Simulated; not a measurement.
# GeCl2 (model cell, started as fluorite): a soft mode frozen in

Aim: this structure of GeCl2 (model cell, started as fluorite) is to be tested for unstable modes, and one is followed downhill.

Main program and level: unnamed code; DFT PBEsol, scalar-relativistic, plane waves, PAW.

The structure was built from a prototype and need not be the compound's stable phase.

## (1) The structure

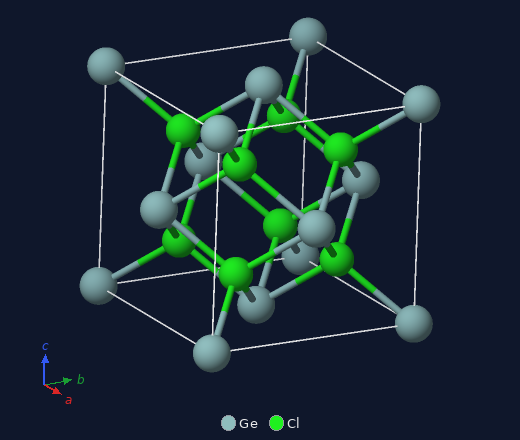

The starting structure, seen slightly off an axis (germanium teal, chlorine green). This picture shows the conventional cell, with its axes. Some periodic images of atoms are drawn too.

As a file:

```cif
data_structure
_symmetry_space_group_name_H-M 'Fm-3m'
_symmetry_Int_Tables_number 225
_cell_length_a 6.4899
_cell_length_b 6.4899
_cell_length_c 6.4899
_cell_angle_alpha 90.000
_cell_angle_beta 90.000
_cell_angle_gamma 90.000
_cell_volume 273.35
loop_
_atom_site_label
_atom_site_type_symbol
_atom_site_symmetry_multiplicity
_atom_site_Wyckoff_symbol
_atom_site_fract_x
_atom_site_fract_y
_atom_site_fract_z
_atom_site_occupancy
Ge1 Ge 4 a 0.00000 0.00000 0.00000 1
Cl1 Cl 8 c 0.25000 0.75000 0.75000 1
```

## (2) The dispersion

The cell comes from relaxations at this level that are not shown. Stability and thermal properties need the whole zone. Linear response on a 4×4×4 q mesh gives force constants as far as a supercell of that size would, and the tensors from the zone-centre run are typed in so that the long-range dipole term is interpolated apart.

Contents of input.yaml:

```yaml
crystal:
  lattice:
    - [0.0, 3.2449479433, 3.2449479433]
    - [3.2449479433, 0.0, 3.2449479433]
    - [3.2449479433, 3.2449479433, 0.0]
  atoms:
    - { symbol: Ge, position: [0.0, 0.0, 0.0] }
    - { symbol: Cl, position: [0.25, 0.25, 0.25] }
    - { symbol: Cl, position: [0.75, 0.75, 0.75] }
kpoints:
  mp_grid: { grid: [8, 8, 8] }
hamiltonian:
  xc: pbesol
scf:
  occupations: { method: fixed }
output:
  eigenvalues: true
phonons:
  method: dfpt
  qmesh: [4, 4, 4]
  temperatures: { t_max: 1000, t_step: 50 }
  qpath:
    path:
      - [[0.0, 0.0, 0.0], [0.5, 0.0, 0.5], [0.625, 0.25, 0.625]]
      - [[0.375, 0.375, 0.75], [0.0, 0.0, 0.0], [0.5, 0.5, 0.5], [0.5, 0.25, 0.75], [0.5, 0.0, 0.5]]
    npoints: 10
  non_analytic_term:
    high_frequency_dielectric_tensor: [[6.1697, 0.0, 0.0], [0.0, 6.1697, 0.0], [0.0, 0.0, 6.1697]]
    born_effective_charges:
      - { species: Ge, tensor: [[4.0617, 0.0, 0.0], [0.0, 4.0617, 0.0], [0.0, 0.0, 4.0617]] }
      - { species: Cl, tensor: [[-2.0309, 0.0, 0.0], [0.0, -2.0309, 0.0], [0.0, 0.0, -2.0309]] }
      - { species: Cl, tensor: [[-2.0309, 0.0, 0.0], [0.0, -2.0309, 0.0], [0.0, 0.0, -2.0309]] }
    source: "zone-centre run at this cell"
```

Run with:

```sh
dft run input.yaml --threads 4 --pin off --max-ram 7168MiB --backend cpu --events-out ev --progress --plain --runs-dir out
```

Numbers of over 12 decimals in the logs are rounded to 6 here.

The log of the run:

```text
Warning: phonons: the dynamical matrix that this run interpolates holds no multipole term above the dipole-dipole one, and a site of this crystal is no centre of inversion, so its interpolated transverse optical and acoustic branches and sound speeds can stay off near Gamma, and the density of states and the thermodynamics with them. What a run solves at a wave vector of phonons.qpoints, Gamma apart, where the deck admits one, is free of this, and under fd what a larger phonons.supercell samples
Engine: dft, aarch64-unknown-linux-gnu
Pseudopotentials: kind: paw
Pseudopotential: Ge, paw, valence charge 14, recommended cutoff 420 eV (normal), Ge.paw
Pseudopotential: Cl, paw, valence charge 7, recommended cutoff 420 eV (normal), Cl.paw
Functional definition: PBEsol
  exchange = pbesol_x
  correlation = pbesol_c
Crystal: 3 atoms, lattice volume = 68.337 Å³
Basis set: ecut = 420 eV, 1363 PW (Γ), exchange–correlation on 64×64×64 points (8 copies of the dense FFT grid, shifted against one another)
Bands: 18, of which v1, the nominal top of the filled ones, is band 14 counted from 1 (13 counted from 0)
Symmetry: 48 space group operations
k-points: 29 of 512
Non-local potential: Ge, projectors of the file, l = 0: 2, l = 1: 2, l = 2: 3, l = 3: 1
Non-local potential: Cl, projectors of the file, l = 0: 2, l = 1: 2, l = 2: 2
PAW form: soft (Blöchl's): semilocal exchange-correlation on the pseudo side does not see the compensation charge
PAW frozen core: Ge, regenerated for the run's functional, and the local potential with it (the file was generated under x = pbe(κ = 0.804, μ = 0.219515), c = pbe(β = 0.066725))
PAW frozen core: Cl, regenerated for the run's functional, and the local potential with it (the file was generated under x = pbe(κ = 0.804, μ = 0.219515), c = pbe(β = 0.066725))
PAW one-centre angular grid: Ge, 590 points (default); XC on 64 Gauss nodes
PAW one-centre angular grid: Cl, 110 points (default); XC on 64 Gauss nodes
Initial density: superposition of atomic densities (neutral atoms: chi_scale 0, normalization atom), corrected by the library's trained network
Initial wavefunctions: pseudopotential atomic-orbital guess
Functional: x = pbesol(κ = 0.804, μ = 0.123457), c = pbesol(β = 0.046)
SCF iter   1: F=—  HF=-6377.050437 eV  |F-HF|=—  |Δ(HF+E_count)|=         —  Δρ=4.15e-3  dr2=1.77e-2  ethr=1.77e-3  ⟨swp⟩=4.2  Hψ=2157  notcnv=0  defer=30
preconditioner: auto → none  [insulator: Δε(μ)=2.343 eV  Ē_g=17.037 eV  n_scr=14 (ndim 8)  ℏωp=23.8 eV  f_vac=0.084  ε∞_Penn≈2.9]
SCF iter   2: F=—  HF=-6377.044680 eV  |F-HF|=—  |Δ(HF+E_count)|=   5.76e-3  Δρ=1.39e-3  dr2=1.40e-3  ethr=6.32e-5  ⟨swp⟩=2.2  Hψ=1064  notcnv=0  defer=51
SCF iter   3: F=—  HF=-6377.044473 eV  |F-HF|=—  |Δ(HF+E_count)|=   2.06e-4  Δρ=6.43e-4  dr2=1.56e-4  ethr=4.99e-6  ⟨swp⟩=3.0  Hψ=992  notcnv=0  defer=52
SCF iter   4: F=—  HF=-6377.044615 eV  |F-HF|=—  |Δ(HF+E_count)|=   1.41e-4  Δρ=1.67e-4  dr2=1.13e-5  ethr=5.57e-7  ⟨swp⟩=2.2  Hψ=777  notcnv=0  defer=36
SCF iter   5: F=—  HF=-6377.044627 eV  |F-HF|=—  |Δ(HF+E_count)|=   1.19e-5  Δρ=1.99e-5  dr2=1.35e-7  ethr=4.03e-8  ⟨swp⟩=2.0  Hψ=911  notcnv=0  defer=22
SCF iter   6: F=—  HF=-6377.044625 eV  |F-HF|=—  |Δ(HF+E_count)|=   1.39e-6  Δρ=3.33e-6  dr2=5.13e-9  ethr=4.83e-10  ⟨swp⟩=2.1  Hψ=774  notcnv=0
SCF iter   7: F=—  HF=-6377.044625 eV  |F-HF|=—  |Δ(HF+E_count)|=   4.81e-8  Δρ=2.65e-7  dr2=6.11e-11  ethr=1.83e-11  ⟨swp⟩=2.1  Hψ=931  notcnv=0
SCF iter   8: F=-6377.044625 eV  HF=-6377.044625 eV  |F-HF|=3.64e-12  |Δ(HF+E_count)|=  6.67e-10  Δρ=2.87e-8  dr2=6.65e-13  ethr=1.00e-12  ⟨swp⟩=9.2  Hψ=3124  notcnv=0
SCF 1 converged in 8 iterations: F = -6377.044625 eV  dr2 = 6.65e-13
  Residual-converged pass: ⟨swp⟩=1.1  Hψ=641  notcnv=0  max |occ|·‖R‖ = 6.9e-9 eV (tolerance 1.0e-8 eV)  dr2=6.65e-13  dr2_onsite=9.24e-14  max |Δocc| = 0.0e0
  greatest PAW one-centre occupation: 0.998 electrons in one spin orbital (limit 2), on the Ge atom at site 0 (counted from 0), in its partial waves of l = 2
NSCF: frozen V_eff on 29 k-points
NSCF: frozen V_eff on 59 k-points
DFPT response loops at q = (0, 0, 0) (fractional): preconditioner auto → none (the input reference at scf.mixing.eps_inf says where Resta's filter doesn't serve); β = 0.50; Broyden in place of MSR1
NSCF: frozen V_eff on 576 k-points
DFPT response loops at q = (0, 0, 0.25) (fractional): preconditioner auto → Resta (q_TF=auto, 2.351 Å⁻¹)  ε∞=5.0 (no band partly filled); β = 1.00, the filter's whole step (`scf.mixing.beta` (0.50) is not read by the response loops at its default; to damp them type it under 1.00, their step now; it binds the ground state too); Broyden in place of MSR1
NSCF: frozen V_eff on 300 k-points
DFPT response loops at q = (0, 0, -0.5) (fractional): mixed as the last ones told, above
NSCF: frozen V_eff on 328 k-points
DFPT response loops at q = (0, 0.25, 0.25) (fractional): preconditioner auto → none (the input reference at scf.mixing.eps_inf says where Resta's filter doesn't serve); β = 0.50; Broyden in place of MSR1
NSCF: frozen V_eff on 1024 k-points
DFPT response loops at q = (0, 0.25, -0.5) (fractional): preconditioner auto → Resta (q_TF=auto, 2.351 Å⁻¹)  ε∞=5.0 (no band partly filled); β = 1.00, the filter's whole step (`scf.mixing.beta` (0.50) is not read by the response loops at its default; to damp them type it under 1.00, their step now; it binds the ground state too); Broyden in place of MSR1
NSCF: frozen V_eff on 576 k-points
DFPT response loops at q = (0, 0.25, -0.25) (fractional): mixed as the last ones told, above
NSCF: frozen V_eff on 190 k-points
DFPT response loops at q = (0, -0.5, -0.5) (fractional): mixed as the last ones told, above
NSCF: frozen V_eff on 328 k-points
DFPT response loops at q = (0.25, -0.5, -0.25) (fractional): mixed as the last ones told, above
SCF converged after 8 iterations
Free energy (F): -6377.044625 eV
Harris-Foulkes:  -6377.044625 eV  (|F-HF|=3.64e-12)
Internal energy: -6377.044625 eV  (E = F + TS)
E sigma→0 (E₀):  -6377.044625 eV
Fermi energy:    4.340526 eV
--- Per-component energies (eV) ---
  E_band       = -213.437679
  E_kinetic    = 428.962926
  E_local      = -3035.208397  (includes V_loc(G=0)·N_el)
  E_nonlocal   = 470.652644
  E_hartree    = 1259.978126
  E_xc         = -285.711164
  E_vxc        = -305.593107  (∫ρ·V_xc dr)
  E_paw        = -3254.170509  (= ΣΔE_a)
  E_vpaw       = -292.208457  (= ΣTr[D̂ρ^β])
  E_aug_tail   = 0.000428  (compensation charges beyond the density's cutoff)
  E_ewald      = -1962.623480
  E_core_change = 1.074800  (= ΣΔE_core)
  E_smearing   = -0.000000  (= −TS)
  E_closure    = 0.000000  (closes the sum)
  Σ components = -6377.044625   (vs F -6377.044625, Δ=0.00e0)
--- Band table (eV; the first three rows and the last of 29) ---
  k-point 0: bands = [... 10 lower, 1.4563, 2.7795, 2.7795, 2.7795, 7.0216, 7.0216, 7.0216, 12.2606]
  k-point 1: bands = [... 10 lower, 1.4375, 2.6941, 2.6941, 3.2715, 7.1423, 7.2034, 7.2034, 12.5207]
  k-point 2: bands = [... 10 lower, 1.4080, 2.4796, 2.4796, 3.9132, 7.6927, 7.6927, 7.7331, 13.1713]
  k-point 28: bands = [... 10 lower, 1.5718, 3.5171, 3.8201, 3.9084, 8.7548, 8.7548, 8.8533, 12.2713]
--- Phonons (Γ-DFPT): 2 representative perturbations + reference (Σ response iterations 7) ---
  ASR residual: 3.256e-5 → 0.000e0 eV/Å²; symmetrization residual: 2.572e-6 eV/Å²
  ASR residual per site (eV/Å²): 1.89e-5 3.26e-5 3.26e-5
  Γ frequencies (cm⁻¹): -57.92 -57.92 -57.92 0.00 0.00 0.00 197.67 197.67 197.67
--- Phonons (arbitrary-q DFPT): 8 irreducible q on the 4×4×4 mesh ---
  q = [0.0000, 0.0000, 0.0000] (star 1, of the zone-centre solve; hermiticity 1.94e-6, symmetrization 5.32e-12): -57.92 -57.92 -57.92 -0.00 0.00 0.00 197.67 197.67 197.67
  q = [0.0000, 0.0000, 0.2500] (star 8, 2 solved perturbations on 288 of 512 k-point pairs; hermiticity 7.99e-7, symmetrization 5.76e-12): -62.03 -62.03 70.59 70.59 79.02 172.61 184.74 184.74 209.42
  q = [0.0000, 0.0000, -0.5000] (star 4, 2 solved perturbations on 150 of 512 k-point pairs; hermiticity 3.78e-6, symmetrization 3.74e-6): -72.19 -72.19 87.67 112.24 112.24 162.66 164.90 164.90 187.15
  q = [0.0000, 0.2500, 0.2500] (star 6, 4 solved perturbations in 528 linear systems a pass and spin channel, the states on 164 of 512 k-point pairs; hermiticity 6.01e-7, symmetrization 7.70e-13): -78.61 -78.61 28.10 28.10 123.14 143.31 185.60 185.60 228.26
  q = [0.0000, 0.2500, -0.5000] (star 24, 4 solved perturbations in 1600 linear systems a pass and spin channel, the states on 512 of 512 k-point pairs; hermiticity 7.22e-7, symmetrization 9.62e-9): -76.22 -61.80 59.74 85.81 88.00 138.94 165.74 173.72 220.80
  q = [0.0000, 0.2500, -0.2500] (star 12, 4 solved perturbations in 904 linear systems a pass and spin channel, the states on 288 of 512 k-point pairs; hermiticity 1.45e-6, symmetrization 4.57e-12): -76.36 -64.39 47.07 106.29 126.93 133.96 153.04 182.15 213.28
  q = [0.0000, -0.5000, -0.5000] (star 3, 4 solved perturbations in 308 linear systems a pass and spin channel, the states on 95 of 512 k-point pairs; hermiticity 7.66e-7, symmetrization 2.10e-8): -78.33 -78.33 -61.04 44.55 44.55 166.22 167.35 167.35 233.70
  q = [0.2500, -0.5000, -0.2500] (star 6, 4 solved perturbations in 502 linear systems a pass and spin channel, the states on 164 of 512 k-point pairs; hermiticity 2.13e-6, symmetrization 1.59e-6): -73.39 -37.36 19.91 87.68 87.68 137.01 137.01 180.51 227.68
  sum rule: each row above includes the acoustic sum rule's correction from the zone centre's row sums; it moved no ω² by more than (0.50 cm⁻¹)²
  mesh force constants: q→R imaginary residual 9.32e-18; ASR residual 3.256e-5 → 0.000e0 eV/Å²; symmetrization residual 3.109e-15 eV/Å²
  interpolated dispersion: 63 rows × 9 modes
  density of states and harmonic sums: on the 20×20×20 q-mesh, interpolated from the force constants of a 4×4×4 supercell (with the dipole–dipole term of supplied tensors)
  largest difference from the sums on the solved wave vectors: F 1.41e-2 eV, S 1.89e-5 and C_V 4.75e-6 eV/K
  zero-point energy: 0.057841 eV/cell   skipped modes (ω ≤ 0): 534, of them read as no rigid motion or as one in doubt: 531 (2.054e0 modes/cell left out, lowest -82.60 cm⁻¹)   left out of the sums: 2.28e-1 of the cell's modes: C_V's classical limit lies that fraction below 3 k_B per atom; for a crystal, a wire or a layer, F and S can be off by more, and a phonons.interpolated_qmesh denser along its periods is the remedy for the sampling
```

Elapsed: 2.1 min, on 4 threads of Arm Neoverse V2, shared host; peak memory 1.6 GiB.

In the SCF lines HF is the Harris–Foulkes energy and dr2 the Hartree energy of the density residual, in eV; the loop may stop once dr2 is under the threshold and the program's other checks hold. Hψ counts applications of the Hamiltonian.

This step gave:

* gap on the k-mesh: 2.408 eV
* volume per atom: 22.78 Å³
* sum-rule residual before enforcement: 3.26e-5 eV/Å²
* lowest frequency on the path: -82.60 cm⁻¹
* point group: m-3m
* highest frequency on the path or at a solved wavevector: 233.7 cm⁻¹
* highest optical mode at the zone centre (no LO-TO term): 197.7 cm⁻¹
* lowest optical zone-centre mode: -57.92 cm⁻¹
* lowest mode on the q mesh (acoustic modes at Γ apart): -78.61 cm⁻¹

Frequencies (cm⁻¹) solved at each irreducible wavevector; negative means imaginary. Frequencies by wavevector, by row:

```csv
q in reciprocal lattice units,star,mode 1,mode 2,mode 3,mode 4,mode 5,mode 6,mode 7,mode 8,mode 9
0 0 0,1,-57.9,-57.9,-57.9,0,0,0,197.7,197.7,197.7
0 0 0.25,8,-62,-62,70.6,70.6,79,172.6,184.7,184.7,209.4
0 0 -0.5,4,-72.2,-72.2,87.7,112.2,112.2,162.7,164.9,164.9,187.2
0 0.25 0.25,6,-78.6,-78.6,28.1,28.1,123.1,143.3,185.6,185.6,228.3
0 0.25 -0.5,24,-76.2,-61.8,59.7,85.8,88,138.9,165.7,173.7,220.8
0 0.25 -0.25,12,-76.4,-64.4,47.1,106.3,126.9,134,153,182.2,213.3
0 -0.5 -0.5,3,-78.3,-78.3,-61,44.5,44.5,166.2,167.3,167.3,233.7
0.25 -0.5 -0.25,6,-73.4,-37.4,19.9,87.7,87.7,137,137,180.5,227.7
```

Interpolated from a 4×4×4 q mesh, with the LO-TO term (at Γ the limit along the path; where Γ stands inside the path, tables give the limit on arrival). Phonon branches along the path, in cm⁻¹:

```csv
point,branch 1,branch 2,branch 3,branch 4,branch 5,branch 6,branch 7,branch 8,branch 9
Γ,-58,-58,0,0,0,198,198,198,224
X,-78,-78,-61,45,45,166,167,167,234
U,-74,-52,39,48,97,140,157,172,228
jump to K,-74,-52,39,48,97,140,157,172,228
Γ,-58,-58,0,0,0,198,198,198,224
L,-72,-72,88,112,112,163,165,165,187
W,-73,-37,20,88,88,137,137,180,228
X,-78,-78,-61,45,45,166,167,167,234
```

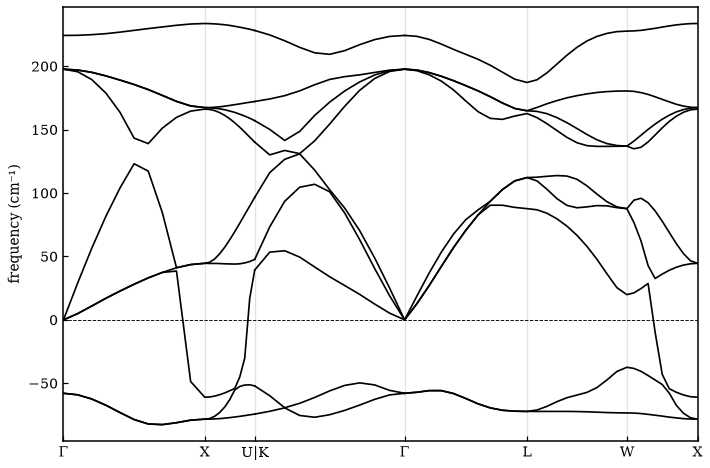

Phonon branches along the path.

Symmetry leaves 8 wavevectors to solve. The lowest mode among them, the acoustic zeros apart, lies at q = (0, 0.25, 0.25) and is imaginary, 78.6i cm⁻¹, so the energy falls along it. Between them the interpolated path dips to 83i cm⁻¹.

## (3) The mode frozen in, largest atomic shift 0 Å

The mode followed lies at q = (0, -0.5, -0.5) with frequency 78.3i cm⁻¹ and is 2-fold degenerate, one of the unstable modes though not the softest. At small amplitude the distorted cell has space group no. 63 by a symmetry search on the positions. The undistorted cell that holds it gives the zero of energy on the same k mesh.

System of this step: GeCl2 (model cell, started as fluorite). The structure is cubic, space group Fm-3m (No. 225). The conventional cell has a = 6.490 Å, b = 6.490 Å, c = 6.490 Å, α = 90.00°, β = 90.00°, γ = 90.00°. Nearest to Ge lie 8 Cl at 2.81 Å. Nearest to Cl lie 4 Ge at 2.81 Å. Farther neighbours and most contacts between anions are not listed.

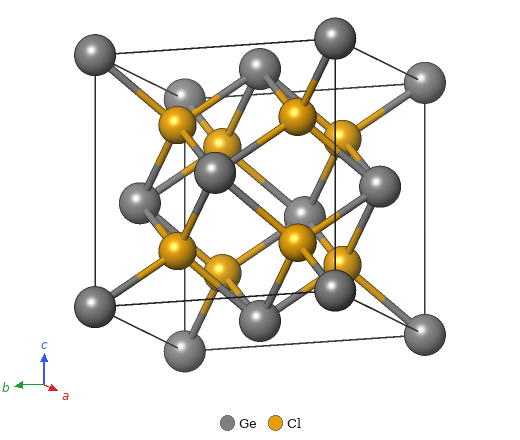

The cell of this step (germanium grey, chlorine orange). Some periodic images of atoms are drawn too.

Contents of input.yaml:

```yaml
crystal:
  lattice:
    - [0.0, -3.2449479433, -3.2449479433]
    - [0.0, 3.2449479433, -3.2449479433]
    - [6.4898958866, 0.0, 0.0]
  atoms:
    - { symbol: Ge, position: [0.5, 0.5, 0.5] }
    - { symbol: Ge, position: [0.0, 0.0, 0.0] }
    - { symbol: Cl, position: [0.0, 0.5, 0.75] }
    - { symbol: Cl, position: [0.5, 0.0, 0.25] }
    - { symbol: Cl, position: [0.0, 0.5, 0.25] }
    - { symbol: Cl, position: [0.5, 0.0, 0.75] }
kpoints:
  mp_grid: { grid: [6, 6, 4] }
hamiltonian:
  xc: pbesol
scf:
  occupations: { method: gaussian, width: 0.02 }
output:
  forces: true
  stress: true
  eigenvalues: true
```

The log of the run:

```text
[...]
Crystal: 6 atoms, lattice volume = 136.673 Å³
Basis set: ecut = 420 eV, 2701 PW (Γ), exchange–correlation on 64×64×90 points (8 copies of the dense FFT grid, shifted against one another)
Bands: 34, of which v1, the nominal top of the filled ones, is band 28 counted from 1 (27 counted from 0)
Symmetry: 32 space group operations
[...]
k-points: 30 of 144
[...]
k-point 0: bands = [... 24 lower, 2.9595, 3.6861, 3.6861, 4.0560, 7.0216, 7.0216, 7.0216, 7.2044, ... 2 higher]
  k-point 1: bands = [... 24 lower, 3.0069, 3.5726, 3.5726, 3.5846, 6.8453, 7.0001, 7.4238, 7.4238, ... 2 higher]
  k-point 2: bands = [... 24 lower, 3.2936, 3.2936, 3.2936, 3.2936, 6.7488, 6.7488, 8.3735, 8.3735, ... 2 higher]
  k-point 29: bands = [... 24 lower, 3.8203, 3.8203, 3.9086, 3.9086, 8.7548, 8.7548, 8.7548, 8.7548, ... 2 higher]
[key lines of the parts left out:]
SCF converged after 7 iterations
Free energy (F): -12754.088857 eV
Fermi energy:    5.544773 eV
P = ⅓ Tr σ = -0.0070 GPa (-0.070 kbar)
```

Wall time 1.6 s (4 threads); peak memory 0.47 GiB; 6 s of CPU time.

This step gave:

```yaml
pressure: -0.007050 GPa
energy_from_the_undistorted_cell: 0 meV/atom
```

At this level the gap is 2.41 eV on the k-mesh of the self-consistent run, which can miss the band edges.

## (4) The mode frozen in, largest atomic shift 0.32 Å

The atoms are moved along the unstable eigenvector, the largest shift by 0.32 Å, with the cell fixed.

input.yaml, the sections that differ from step 3:

```yaml
crystal:
  lattice:
    - [0.0, -3.2449479433, -3.2449479433]
    - [0.0, 3.2449479433, -3.2449479433]
    - [6.4898958866, 0.0, 0.0]
  atoms:
    - { symbol: Ge, position: [0.5493074166, 0.5493074166, 0.5] }
    - { symbol: Ge, position: [-0.0493074166, -0.0493074166, 0.0] }
    - { symbol: Cl, position: [-0.0098140342, 0.5098140342, 0.75] }
    - { symbol: Cl, position: [0.5098140342, -0.0098140342, 0.25] }
    - { symbol: Cl, position: [-0.0098140342, 0.5098140342, 0.25] }
    - { symbol: Cl, position: [0.5098140342, -0.0098140342, 0.75] }
# kpoints, hamiltonian, scf, output: as in step 3
```

The log of the run:

```text
[...]
Crystal: 6 atoms, lattice volume = 136.673 Å³
Basis set: ecut = 420 eV, 2701 PW (Γ), exchange–correlation on 64×64×90 points (8 copies of the dense FFT grid, shifted against one another)
Bands: 34, of which v1, the nominal top of the filled ones, is band 28 counted from 1 (27 counted from 0)
Symmetry: 8 space group operations
[...]
k-points: 39 of 144
[...]
k-point 0: bands = [... 24 lower, 3.3272, 3.5947, 3.6861, 3.8890, 6.9159, 7.1987, 7.4668, 7.6961, ... 1 higher]
  k-point 1: bands = [... 24 lower, 3.3083, 3.4186, 3.4848, 3.5388, 7.2854, 7.2964, 7.5076, 7.6399, ... 1 higher]
  k-point 2: bands = [... 24 lower, 3.2222, 3.2222, 3.2261, 3.2261, 7.1889, 7.1889, 8.3224, 8.3224, ... 1 higher]
  k-point 38: bands = [... 24 lower, 3.7075, 3.7075, 3.8293, 3.8293, 8.5484, 8.5484, 9.1136, 9.1136, ... 1 higher]
[key lines of the parts left out:]
SCF converged after 7 iterations
Free energy (F): -12754.191061 eV
Fermi energy:    5.558116 eV
P = ⅓ Tr σ = 1.8768 GPa (18.768 kbar)
```

Run time: 2.2 s. Hardware: 4 threads; peak memory 0.5 GiB.

Numbers from this step:

```
pressure                         : 1.877 GPa
gap on the k-mesh                : 2.361 eV
energy from the undistorted cell : -17.03 meV/atom
```

The energy, extrapolated to zero smearing, is -17.03 meV/atom against the undistorted cell.

The run ends at a pressure of 1.88 GPa, with forces up to 0.16 eV/Å.

[end of part 1 of 3]

[Logs are printed without paths, hosts, clocks, repeated set-up lines and the standing remarks that a program may print on its own settings, such as how far it seeks lower states.]

[Hosts, paths, dates, database ids (printed as entryN), source tags and the programs' standing remarks are cut or masked in the printed files.]
